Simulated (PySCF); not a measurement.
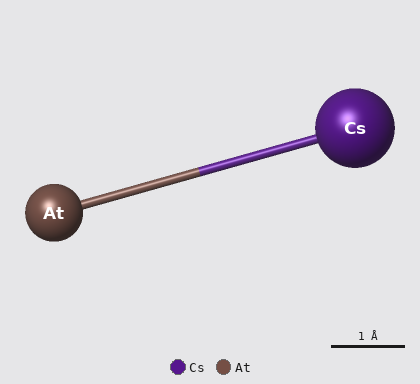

A diatomic species, drawn at its HF/def2-SVP (UHF) bond length. Charge +1, doublet. Singly occupied orbitals: π↑. Program: PySCF 2.14.0; Cs def2-SVP with ECP46, At def2-SVP with ECP60; scalar-relativistic core potentials.

Give the equilibrium distance, the harmonic wavenumber and the dissociation energy to ground-configuration atoms with BLYP/def2-SVP (UKS); CCSD/def2-SVP (UHF); HF/def2-SVP (UHF); TPSSh/def2-SVP (UKS).

The species is CsAt⁺.

```tsv
level	r_e (Å)	ω_e (cm⁻¹)	D_e (eV)
BLYP/def2-SVP (UKS)	4.192	37	0.21
CCSD/def2-SVP (UHF)	4.171	39	0.21
HF/def2-SVP (UHF)	4.323	32	0.16
TPSSh/def2-SVP (UKS)	4.139	38	0.20
```
